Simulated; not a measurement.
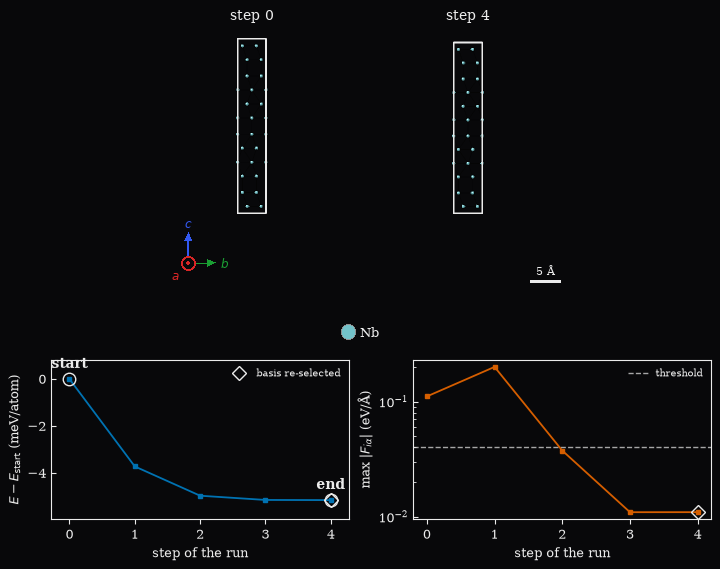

First and last geometry of a relaxation of crystalline Nb (built on the alpha-boron_166 type) (coarse preliminary run), with the history of the run. The picture is a ball-and-stick view of the conventional cell (3 times the calculation's cell), seen along the a axis. Lengths and directions refer to the drawn axes.

Case: alpha-boron type (R-3m, No. 166).

Level of theory: DFT PBE, scalar-relativistic, plane waves, PAW.

Input file:
```yaml
crystal:
  lattice:
    - [2.7599028086, 1.5934306295, 9.8345427318]
    - [-2.7599028086, 1.5934306295, 9.8345427318]
    - [0.0, -3.1868612589, 9.8345427318]
  atoms:
    - { symbol: Nb, position: [0.04736344, 0.5449014174, 0.04736344] }
    - { symbol: Nb, position: [0.04736344, 0.04736344, 0.5449014174] }
    - { symbol: Nb, position: [0.5449014174, 0.04736344, 0.04736344] }
    - { symbol: Nb, position: [0.95263656, 0.4550985826, 0.95263656] }
    - { symbol: Nb, position: [0.4550985826, 0.95263656, 0.95263656] }
    - { symbol: Nb, position: [0.95263656, 0.95263656, 0.4550985826] }
    - { symbol: Nb, position: [0.2086343211, 0.7038696659, 0.2086343211] }
    - { symbol: Nb, position: [0.2086343211, 0.2086343211, 0.7038696659] }
    - { symbol: Nb, position: [0.7038696659, 0.2086343211, 0.2086343211] }
    - { symbol: Nb, position: [0.7913656789, 0.2961303341, 0.7913656789] }
    - { symbol: Nb, position: [0.2961303341, 0.7913656789, 0.7913656789] }
    - { symbol: Nb, position: [0.7913656789, 0.7913656789, 0.2961303341] }
basis:
  ecutwfc: 420
kpoints:
  mp_grid: { grid: [6, 6, 6] }
hamiltonian:
  xc: pbe
scf:
  occupations: { method: gaussian, width: 0.1 }
  lower_state_search: "off"
output:
  forces: true
  stress: true
  eigenvalues: true
relax:
  adjacent_minimum: "off"
  f_tol: 0.04
  max_steps: 70
  cell: { stress_tol: 0.4 }
```

Did the run converge, and what did it change?

Answer. It converged. After 3 accepted moves (4 points after the start) the energy has fallen by 5.2 meV per atom. Largest force component: 0.11 eV/Å at the start, 0.011 eV/Å at the end. Pressure: 0.22 GPa at the start and 0.08 GPa at the end. At 1 point the geometry stayed and the basis and grid were re-selected for the new cell (energy shift of less than 0.05 meV per atom at most each time). The largest moves relative to the cell, 0.012 Å, are those of Nb1, Nb2, Nb3, Nb4, Nb5 and Nb6. Nb6 goes along [−1 −2 −1]. Cell: a = b 5.520 → 5.586 Å (+1.2 %), c 29.504 → 28.875 Å (−2.1 %). Volume +0.2 %. Some distances before and after: Nb10–Nb11 2.786 → 2.827 Å, Nb1–Nb11 2.848 → 2.808 Å, Nb1–Nb2 2.773 → 2.812 Å, Nb1–Nb4 2.746 → 2.711 Å. The space group stays R-3m (No. 166).

```json
{"step": "0", "E − E(0), meV/atom": "0.00", "largest force component, eV/Å": "0.1107", "pressure, GPa": "0.22", "volume, Å³/atom": "21.625", "note": ""}
{"step": "1", "E − E(0), meV/atom": "-3.72", "largest force component, eV/Å": "0.1999", "pressure, GPa": "0.55", "volume, Å³/atom": "21.634", "note": ""}
{"step": "2", "E − E(0), meV/atom": "-4.96", "largest force component, eV/Å": "0.0375", "pressure, GPa": "-0.45", "volume, Å³/atom": "21.771", "note": ""}
{"step": "3", "E − E(0), meV/atom": "-5.15", "largest force component, eV/Å": "0.0109", "pressure, GPa": "0.08", "volume, Å³/atom": "21.675", "note": ""}
{"step": "4", "E − E(0), meV/atom": "-5.15", "largest force component, eV/Å": "0.0109", "pressure, GPa": "0.08", "volume, Å³/atom": "21.675", "note": "same geometry, new basis"}
```

Timing: the PBE cell relaxation behind this (12 atoms in its input) took 5.1 min of wall time on one thread (processor not recorded). The program was a development build.
